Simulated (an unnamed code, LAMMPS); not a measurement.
# Relaxing amorphous SiO2 (84 atoms), part 4 of 4

Aim: bring amorphous SiO2 (84 atoms) to a nearby minimum of the energy and see what moves.

unnamed code; Kohn-Sham DFT, PBE, PAW (set soft_2), plane waves.

The cell: 28 Si and 56 O. The quench rate of 50 K/ps is orders of magnitude faster than experiment. The starting topology of bonds comes from the classical model. Only the Γ point is sampled in the main run, in a cell whose shortest periodic width is 11 Å.

So far. Step 4 (Cell and atoms relaxed): The relaxation changed the energy by -55.0 meV/atom, and atoms moved by 0.23 Å r.m.s., 0.53 Å at most. Step 7 (K-mesh 2×2×2): Forces differ from those of the single point at the relaxed geometry by 1.2 meV/Å r.m.s.; the energy by -0.29 meV/atom and the gap by -0.0098 eV. It took 2.1 min and 8 cycles; the reference's time can't be set against it, since the two runs asked for unlike analyses.

**8. Functional HSE06**

HSE06 mixes in a quarter of exact exchange at short range, which counters self-interaction, at a higher cost.

This step: Kohn-Sham DFT, HSE06, PAW (set soft_2), plane waves (unnamed code).

File input.yaml:

```yaml
crystal:
  lattice:
    - [10.72135, 0.44099, -0.33475]
    - [0.44099, 10.49085, -0.05406]
    - [-0.33475, -0.05406, 10.88689]
  atoms:
    [... the 84 atom lines of step 6 ...]
kpoints:
  mp_grid: { grid: [1, 1, 1] }
hamiltonian:
  xc: hse06
scf:
  occupations: { method: fermi_dirac, width: 0.025 }
output:
  forces: true
  stress: true
  populations: true
  dos:
    method: { smearing: { sigma: 0.08 } }
    de: 0.05
    projected: { site_lists: { O: [O], Si: [Si] } }
  eigenvalues: true
```

The run is started by

```console
> dft run input.yaml --threads 4 --pin off --max-ram 8192MiB --backend cpu --events-out ev --progress --plain --runs-dir out
```

Numbers of over 12 decimals in the logs are rounded to 6 here.

Log:

```text
Warning: output.stress: scf.convergence.dr2_threshold = 1e-7 eV (the SCF's general default) is looser than the 1.6e-9 eV advised for a printed stress (1e-10 eV for each atom of the cell: 84, of which 16 are counted). What an SCF threshold leaves in a stress goes as its square root, and in the free energy as the threshold itself, and one threshold admits the most on a small cell: [...]
Warning: output.stress: scf.exx.energy_threshold = 1e-6 eV is looser than the 1.6e-7 eV advised for a stress under a hybrid functional (1e-8 eV for each atom of the cell: 84, of which 16 are counted). Every SCF of the exchange loop can meet its threshold on dr2 while the loop round them stops early: [...]
exact exchange: scf.exx.singularity resolves to wigner_seitz, which cuts the screened interaction at the faces of the exchange supercell's Wigner-Seitz cell, so that each pair interacts once, at the shortest of its separations (the periodic images that this leaves out come, [...]
[...]
Crystal: 84 atoms, lattice volume = 1221.207 Å³
Basis set: ecut = 420 eV, 23867 PW (Γ), exchange–correlation on 144×144×150 points (8 copies of the dense FFT grid, shifted against one another)
Bands: 308, of which v1, the nominal top of the filled ones, is band 224 counted from 1 (223 counted from 0)
Symmetry: 1 space group operations
[...]
k-points: 1
[...]
SCF iter   1: F=—  HF=-49669.120897 eV  |F-HF|=—  |Δ(HF+E_count)|=         —  Δρ=1.70e-3  dr2=3.67e-2  ethr=1.77e-3  ⟨swp⟩=14.0  Hψ=1852  notcnv=0
[...]
SCF iter   3: F=-49669.139224 eV  HF=-49669.138123 eV  |F-HF|=1.10e-3  |Δ(HF+E_count)|=   1.20e-3  Δρ=4.56e-4  dr2=1.24e-3  ethr=1.82e-6  ⟨swp⟩=5.0  Hψ=773  notcnv=0
SCF 1 stopped early in 3 iterations: F = -49669.139224 eV  dr2 = 1.24e-3
[...]
Exchange kernel: α = 0.2500, screened, ω = 0.2079 Å⁻¹, Wigner–Seitz truncation, v(0) = 936.6376 eV·Å³, q-mesh 1×1×1, nearest image of the exchange supercell L = 10.50 Å, pair-density grid 54×54×54, without the augmentation charges, whose exchange is taken in its separable form (sized by the pseudopotential files, [...]
Frozen-core exchange: fock
SCF iter   1: F=—  HF=-49678.003102 eV  |F-HF|=—  |Δ(HF+E_count)|=         —  Δρ=6.56e-3  dr2=4.16e-1  ethr=2.76e-6  ⟨swp⟩=9.0  Hψ=1637  notcnv=0
[...]
SCF iter   6: F=—  HF=-49677.994381 eV  |F-HF|=—  |Δ(HF+E_count)|=   1.09e-4  Δρ=7.14e-5  dr2=6.50e-5  ethr=4.20e-8  ⟨swp⟩=4.0  Hψ=839  notcnv=0
SCF iter   7: F=-49677.994362 eV  HF=-49677.994363 eV  |F-HF|=1.88e-6  |Δ(HF+E_count)|=   1.77e-5  Δρ=1.81e-5  dr2=1.28e-5  ethr=1.24e-8  ⟨swp⟩=3.0  Hψ=701  notcnv=0
SCF 2 stopped early in 7 iterations: F = -49677.994362 eV  dr2 = 1.28e-5
  Residual-converged pass: ⟨swp⟩=4.0  Hψ=860  notcnv=0  max |occ|·‖R‖ = 4.7e-6 eV (tolerance 6.7e-6 eV)  dr2=1.28e-5  dr2_onsite=1.36e-7  max |Δocc| = 0.0e0
[...]
hybrid outer 1: dexx = +1.612e-1 eV, tail = 1.53e-4 eV
[...]
Frozen-core exchange: fock
SCF iter   1: F=—  HF=-49677.992374 eV  |F-HF|=—  |Δ(HF+E_count)|=         —  Δρ=3.25e-5  dr2=6.75e-6  ethr=1.71e-7  ⟨swp⟩=15.0  Hψ=1044  notcnv=0
[...]
SCF iter   5: F=-49677.992375 eV  HF=-49677.992375 eV  |F-HF|=8.73e-10  |Δ(HF+E_count)|=   9.75e-9  Δρ=3.86e-7  dr2=1.73e-9  ethr=7.31e-12  ⟨swp⟩=5.0  Hψ=689  notcnv=0  defer=11
SCF 3 converged in 5 iterations: F = -49677.992375 eV  dr2 = 1.73e-9
[...]
hybrid outer 2: dexx = +1.900e-6 eV, tail = 2.78e-8 eV, Δε = 7.70e-4 eV (about 1.05e-5 eV left of the loop's levels), ΔF = 2.89e-3 eV/Å (tail 1.87e-4)
hybrid SCF converged: 2 outer / 12 inner (+3 warm-up), last move |dexx| = 1.90e-6 eV, tail = 2.78e-8 eV
Stability not checked: this state was not tested for a lower state beside it, because the functional holds exact exchange (a hybrid, or Hartree-Fock), whose exchange loop this test does not read (fock_operator; see scf.lower_state_search)
Free energy (F): -49677.992375 eV
Frozen-core exchange: fock
[...]
Internal energy: -49677.992375 eV  (E = F + TS)
E sigma→0 (E₀):  -49677.992375 eV
Fermi energy:    3.543566 eV
[...]
Σ components = -49677.992375   (vs F -49677.992375, Δ=0.00e0)
--- Forces (eV/Å), atoms counted from 1 ---
  atom   1  Si     0.10665516    -0.05932659    -0.02399921
  atom   2  Si     0.00950661    -0.07782792    -0.03574048
  atom   3  Si    -0.00608662    -0.02000793     0.00608431
  atom   4  Si    -0.02024809     0.05267936    -0.04552634
[...]
atom  84  O      0.16512678     0.26436263    -0.46605832
  max |Σ_I F_I| component: 1.22e-4 eV/Å
--- Stress (GPa, compression-positive) ---
       -4.773028       0.022547       0.013866
        0.022551      -4.717712       0.014909
        0.013869       0.014907      -4.725285
  P = ⅓ Tr σ = -4.7387 GPa (-47.387 kbar)
--- Band table (eV) ---
[...]
--- Löwdin populations: 84 sites ---
  site symbol       q [e]
     0     Si      2.1494
     1     Si      2.1579
     2     Si      2.1518
[...]
83      O      6.8020
  spilling = 0.013899 (of n_electrons = 448.000000)
```

The job ended after 3.4 min (4 threads of Arm Neoverse V1, shared host; peak memory 3.3 GiB).

The program notes that the exchange threshold is loose for the stress and the SCF threshold is loose for the stress.

Geometry and reference: those of the single point at the relaxed geometry.

Forces differ from those of the single point at the relaxed geometry by 185 meV/Å r.m.s.; the pressure by -4.7 GPa and the gap by +1.8 eV. It took 3.4 min and 15 cycles; the reference's time can't be set against it, since the two runs asked for unlike analyses.

Read from the output:

```
free energy                                      : -49677.9924 eV
free energy per atom                             : -591.4047 eV/atom
SCF cycles                                       : 15
pressure                                         : -4.739 GPa
r.m.s. force component                           : 0.1845 eV/Å
longest force                                    : 0.6089 eV/Å
Fermi energy                                     : 3.544 eV
gap (highest filled to lowest empty level) : 7.232 eV
spilling of the projection                       : 0.0139
```

Length of the force by element:

```tsv
element	coordination	atoms	mean length of the force (eV/Å)	spread	least	most
O	all	56	0.363	0.137	0.0283	0.609
Si	all	28	0.0677	0.0272	0.0118	0.124
```

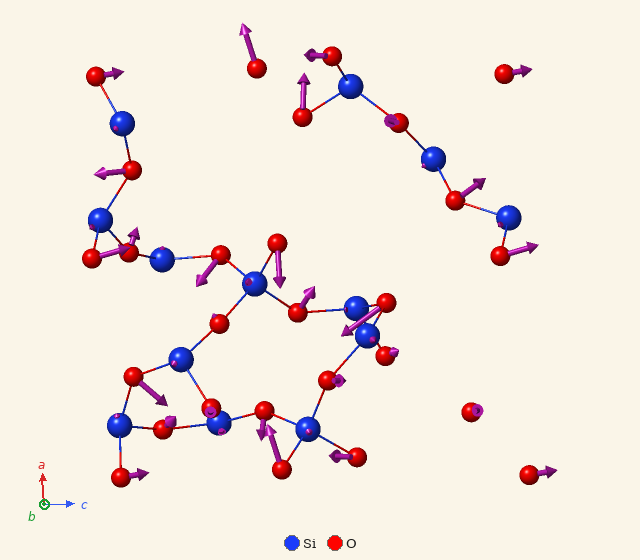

Forces as arrows; the longest in the cell is 0.609 eV/Å. Drawn is a slice 4 Å thick, seen along the normal of the ac plane. Bonds to atoms that aren't drawn are left out.

Löwdin charges by element (they lack the spilled electrons, 0.074 e an atom on average):

```tsv
element	coordination	atoms	mean charge (e)	spread	least	most
O	all	56	-0.814	0.0072	-0.829	-0.802
Si	all	28	1.85	0.0085	1.83	1.86
```

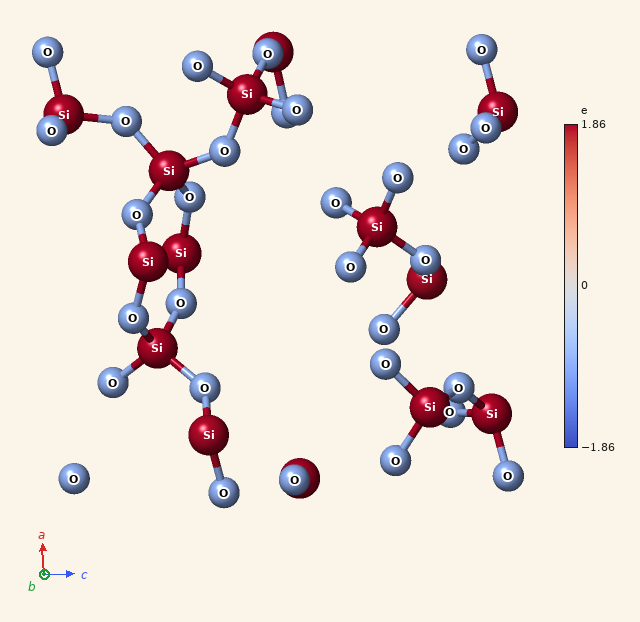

Atoms coloured by Löwdin charge. Drawn is a slice 4 Å thick, seen along the normal of the ac plane. Bonds to atoms that aren't drawn are left out.

States in the cell by windows of 1 eV, zero at the Fermi level; the larger projections on atomic orbitals stand beside the total:

```tsv
from (eV)	to (eV)	total	O p	Si p
-14	-13	0.1	0.1	0.0
-13	-12	16.1	10.8	0.5
-12	-11	14.0	9.7	1.0
-11	-10	15.9	11.4	1.8
-10	-9	30.9	23.5	6.0
-9	-8	35.0	27.5	6.7
-8	-7	14.3	11.5	1.6
-7	-6	53.2	46.8	3.3
-6	-5	66.9	62.4	2.1
-5	-4	64.8	62.1	1.1
-4	-3	24.9	24.3	0.2
-3	3	0.0	0.0	0.0
3	4	2.0	0.1	0.0
4	5	0.0	0.0	0.0
```

Between -25 and -14 eV lie 112 more states.

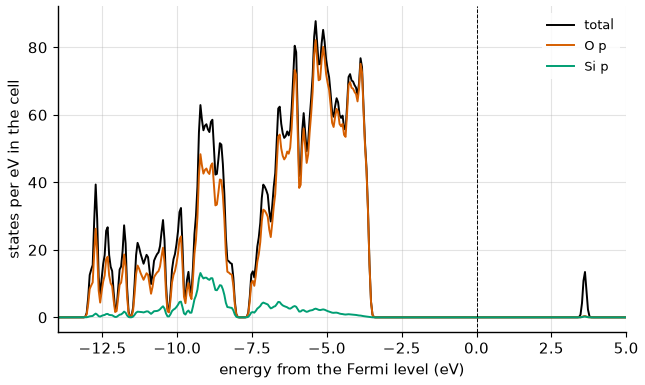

Total and projected density of states, with the broadening of the input.

The levels nearest the highest filled one (over half full), pooled over k-points and spins:

```tsv
level less the highest filled one (eV)	occupation
-0.182	2
-0.178	2
-0.137	2
-0.0743	2
-0.0583	2
0	2
7.23	0
8.88	0
9.02	0
9.05	0
9.18	0
9.27	0
```

**9. Functional r2SCAN (500 eV)**

The meta-GGA r2SCAN uses the kinetic energy density as well as the density and its gradient. Besides, the cutoff goes from 420 to 500 eV.

This step: Kohn-Sham DFT, r2SCAN, PAW (set soft_2), plane waves (unnamed code).

input.yaml, as its differences from that of step 8:

```diff
@@ -10,3 +10,3 @@
 hamiltonian:
-  xc: hse06
+  xc: r2scan
 scf:
```

Log:

```text
[...]
Crystal: 84 atoms, lattice volume = 1221.207 Å³
Basis set: ecut = 500 eV, 31013 PW (Γ), exchange–correlation on 320×320×320 points (64 copies of the dense FFT grid, shifted against one another)
Bands: 308, of which v1, the nominal top of the filled ones, is band 224 counted from 1 (223 counted from 0)
Symmetry: 1 space group operations
[...]
k-points: 1
[...]
SCF iter   1: F=—  HF=-49834.171616 eV  |F-HF|=—  |Δ(HF+E_count)|=         —  Δρ=6.92e-3  dr2=6.02e-1  dr2_τ=6.88e0  ethr=1.77e-3  ⟨swp⟩=7.0  Hψ=1525  notcnv=0  defer=46
[...]
SCF iter   8: F=—  HF=-49836.402507 eV  |F-HF|=—  |Δ(HF+E_count)|=   1.64e-6  Δρ=6.65e-6  dr2=5.27e-7  dr2_τ=3.09e-8  ethr=4.30e-10  ⟨swp⟩=2.0  Hψ=454  notcnv=0  defer=77
SCF iter   9: F=-49836.402507 eV  HF=-49836.402507 eV  |F-HF|=5.06e-8  |Δ(HF+E_count)|=   6.16e-8  Δρ=9.17e-7  dr2=1.66e-8  dr2_τ=8.66e-10  ethr=2.23e-11  ⟨swp⟩=12.0  Hψ=1954  notcnv=0
SCF 1 converged in 9 iterations: F = -49836.402507 eV  dr2 = 1.66e-8
[...]
SCF converged after 9 iterations
Free energy (F): -49836.402507 eV
[...]
Internal energy: -49836.402507 eV  (E = F + TS)
E sigma→0 (E₀):  -49836.402507 eV
Fermi energy:    3.858508 eV
[...]
Σ components = -49836.402507   (vs F -49836.402507, Δ=0.00e0)
--- Forces (eV/Å), atoms counted from 1 ---
  atom   1  Si     0.10595432    -0.05393433    -0.04469223
  atom   2  Si    -0.00257100    -0.08508285    -0.01398817
  atom   3  Si    -0.00402666    -0.03273540     0.01478300
  atom   4  Si    -0.01816739     0.03223388    -0.04958575
[...]
atom  84  O      0.16066312     0.22535693    -0.39208165
  max |Σ_I F_I| component: 6.77e-5 eV/Å
--- Stress (GPa, compression-positive) ---
       -4.679951       0.010903       0.003697
        0.010902      -4.646134      -0.015717
        0.003701      -0.015716      -4.633730
  P = ⅓ Tr σ = -4.6533 GPa (-46.533 kbar)
--- Band table (eV) ---
[...]
--- Löwdin populations: 84 sites ---
  site symbol       q [e]
     0     Si      2.1446
     1     Si      2.1539
     2     Si      2.1462
[...]
83      O      6.8067
  spilling = 0.013687 (of n_electrons = 448.000000)
```

The job ended after 40 s (4 threads; peak memory 3 GiB).

Geometry and reference: those of the single point at the relaxed geometry.

Forces differ from those of the single point at the relaxed geometry by 156 meV/Å r.m.s.; the pressure by -4.6 GPa and the gap by +0.68 eV. It took 40 s and 9 cycles; the reference's time can't be set against it, since the two runs asked for unlike analyses.

**10. Functional PBEsol**

PBEsol restores the gradient expansion of exchange for slowly varying densities and usually gives shorter bonds in solids than PBE.

This step: Kohn-Sham DFT, PBEsol, PAW (set soft_2), plane waves (unnamed code).

input.yaml, as its differences from that of step 9:

```diff
@@ -10,3 +10,3 @@
 hamiltonian:
-  xc: r2scan
+  xc: pbesol
 scf:
```

Log:

```text
[...]
Crystal: 84 atoms, lattice volume = 1221.207 Å³
Basis set: ecut = 420 eV, 23867 PW (Γ), exchange–correlation on 144×144×150 points (8 copies of the dense FFT grid, shifted against one another)
Bands: 308, of which v1, the nominal top of the filled ones, is band 224 counted from 1 (223 counted from 0)
Symmetry: 1 space group operations
[...]
k-points: 1
[...]
SCF iter   1: F=—  HF=-48900.596819 eV  |F-HF|=—  |Δ(HF+E_count)|=         —  Δρ=1.15e-2  dr2=1.24e0  ethr=1.77e-3  ⟨swp⟩=7.0  Hψ=1538  notcnv=0  defer=46
[...]
SCF iter   8: F=—  HF=-48900.236545 eV  |F-HF|=—  |Δ(HF+E_count)|=   2.92e-7  Δρ=3.34e-6  dr2=1.26e-7  ethr=1.94e-10  ⟨swp⟩=2.0  Hψ=453  notcnv=0  defer=77
SCF iter   9: F=-48900.236546 eV  HF=-48900.236546 eV  |F-HF|=1.11e-8  |Δ(HF+E_count)|=   1.11e-7  Δρ=8.12e-7  dr2=9.93e-9  ethr=2.23e-11  ⟨swp⟩=14.0  Hψ=1776  notcnv=0
SCF 1 converged in 9 iterations: F = -48900.236546 eV  dr2 = 9.93e-9
[...]
SCF converged after 9 iterations
Free energy (F): -48900.236546 eV
[...]
Internal energy: -48900.236546 eV  (E = F + TS)
E sigma→0 (E₀):  -48900.236546 eV
Fermi energy:    3.862401 eV
[...]
Σ components = -48900.236546   (vs F -48900.236546, Δ=0.00e0)
--- Forces (eV/Å), atoms counted from 1 ---
  atom   1  Si    -0.03139532     0.01339058     0.05846760
  atom   2  Si    -0.03941462     0.02987606     0.00323144
  atom   3  Si     0.05900468    -0.04676776     0.00741830
  atom   4  Si    -0.01903766    -0.04531096     0.00181746
[...]
atom  84  O      0.05468017     0.09678014    -0.14916262
  max |Σ_I F_I| component: 1.59e-5 eV/Å
--- Stress (GPa, compression-positive) ---
       -2.406433       0.030475      -0.003694
        0.030477      -2.427035      -0.034647
       -0.003693      -0.034648      -2.381145
  P = ⅓ Tr σ = -2.4049 GPa (-24.049 kbar)
--- Band table (eV) ---
[...]
--- Löwdin populations: 84 sites ---
  site symbol       q [e]
     0     Si      2.2388
     1     Si      2.2467
     2     Si      2.2383
[...]
83      O      6.7588
  spilling = 0.013916 (of n_electrons = 448.000000)
```

The job ended after 14 s (4 threads; peak memory 1.3 GiB).

Geometry and reference: those of the single point at the relaxed geometry.

Forces differ from those of the single point at the relaxed geometry by 60 meV/Å r.m.s.; the pressure by -2.4 GPa and the gap by -0.049 eV.

**11. What each setting buys**

Each row is set against the single point at the relaxed geometry (Kohn-Sham DFT, PBE, PAW (set soft_2), plane waves; r.m.s. force component 0.00265 eV/Å). Energies are set beside the reference only for runs with its functional, potentials and electron count. Times are for 4 threads of Arm Neoverse V1, shared host. The reference's time includes grids, which some other runs skip.

```tsv
run	Δ force, r.m.s. (meV/Å)	Δ energy (meV/atom)	Δ pressure (GPa)	Δ gap (eV)	cycles	time	host memory (GiB)
reference	-	-	-	-	8	15 s	1.3
k-mesh 2×2×2	1.20	-0.295	0.0028	-0.0098	8	2.1 min	7.0
functional HSE06	185	-	-4.73	1.83	15	3.4 min	3.3
functional r2SCAN (500 eV)	156	-	-4.65	0.681	9	40 s	3.0
functional PBEsol	60.1	-	-2.40	-0.0493	9	14 s	1.3
```

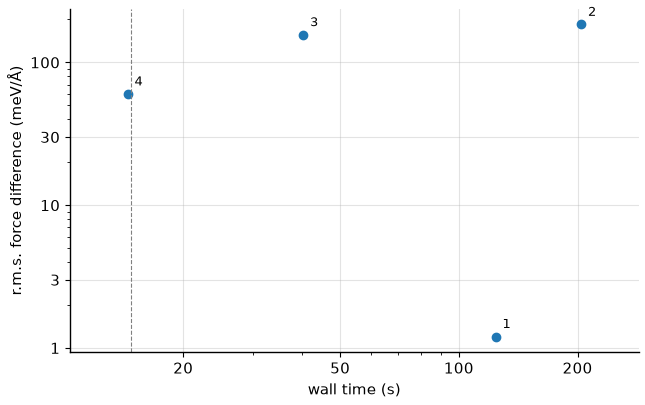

Force difference from the reference against wall time; the dashed line marks the reference's time. Points: 1 k-mesh 2×2×2; 2 functional HSE06; 3 functional r2SCAN (500 eV); 4 functional PBEsol.

**12. Results**

```json
{"energy change in the relaxation": "-55.01 meV/atom", "r.m.s. displacement": "0.229 Å", "largest displacement": "0.526 Å", "free energy per atom": "-591.2989 eV/atom", "pressure": "-0.007312 GPa", "r.m.s. force component": "0.00265 eV/Å", "gap (highest filled to lowest empty level)": "5.404 eV", "wall time of the 7 DFT runs": "8.2 min"}
```

**Reading.** Relaxation lowers the energy by 55.0 meV/atom and moves atoms by 0.23 Å r.m.s.; the r.m.s. force component goes from 0.69 to 0.0027 eV/Å. Displacements are taken in the final cell, so they leave out its strain. By the final cutoffs no bond was broken or made. The cell shrank by 3.8 % in volume. From the first step to the last the energy fell by 4.621 eV, across changes of basis, and the largest move was 0.53 Å (O69, with 1 other atom within 2 % of it). The O-Si bonds go from 1.619 Å (spread 0.028) to 1.633 Å (spread 0.011). Counting bonds as in the table, all O atoms have 2 and all Si atoms have 4 bonded neighbours. 100 % of the oxygens bridge two formers (Si) and 0 % are non-bridging. The highest filled and lowest empty levels differ by 5.40 eV (at Γ alone); a semilocal functional tends to put such gaps too low. In a disordered cell it changes from sample to sample, and tail or defect levels can set it.

Among the changes of functional, dispersion, potentials or spin set against this reference, functional HSE06 moves the forces most, by 185 meV/Å r.m.s. The gap changes by +1.83 eV with HSE06.

Caveats: The network of bonds at the start is that of the classical potential that made the cell; DFT moved the atoms only locally, and no bond changed.

Against the measurements quoted at the start:

```tsv
quantity	measured	this cell	difference	method of the measurement
density	2.2 g/cm³	2.29 g/cm³	+4.0 %	tabulated bulk density
nearest Si–O distance	1.61 Å	1.63 Å	+1.4 %	high-energy XRD, PDF Gaussian fit
nearest Si–Si distance	3.08 Å	3.09 Å	+0.3 %	diffraction, Gaussian radial peak fit
nearest O–O distance	2.63 Å	2.66 Å	+1.1 %	diffraction, Gaussian radial peak fit
number of O about Si	4	4	+0.0 %	high-energy XRD, PDF Gaussian fit
Si–O–Si angle	148.3 °	144 °	-3.1 %	x-ray and neutron diffraction, model fit
```

The cell differs from the measured distances by up to 1.4 %, neighbour counts by up to 0.0 %, angles by up to 3.1 % and density by up to 4.0 %. Distances of this cell are positions of the first main peak of g(r), or bond means where the peak is narrow; means over all bonds within a cutoff lie farther out for broad shells. The network comes from the model that made the cell; DFT moved the atoms only locally, and no bond changed. Our coordination numbers hang on a cutoff, and experiments count neighbours in their own ways.

[Logs are printed without paths, hosts, clocks, repeated set-up lines and the standing remarks that a program may print on its own settings, such as how far it seeks lower states.]

[Hosts, paths, dates, database ids (printed as entryN), source tags and the programs' standing remarks are cut or masked in the printed files.]
